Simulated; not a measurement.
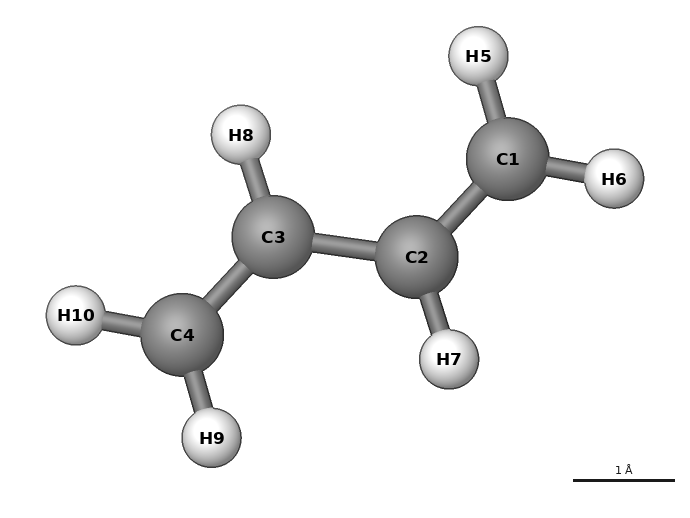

Numbered structure. Computed geometry: PBE0-D4/def2-TZVP optimisation. No frequency run is at hand to confirm it as a minimum.

List the bonds and their lengths.

```
  bond  length (Å)
 C1–C2       1.332
 C1–H5       1.085
 C1–H6       1.083
 C2–C3       1.449
 C2–H7       1.088
 C3–C4       1.332
 C3–H8       1.088
 C4–H9       1.085
C4–H10       1.083
```

The PBE0-D4/def2-TZVP relaxation behind this (10 atoms in its input) took 8 s on one NVIDIA H100 GPU, with 2 threads (processor not recorded). The GPU was shared, and the program was a development build.
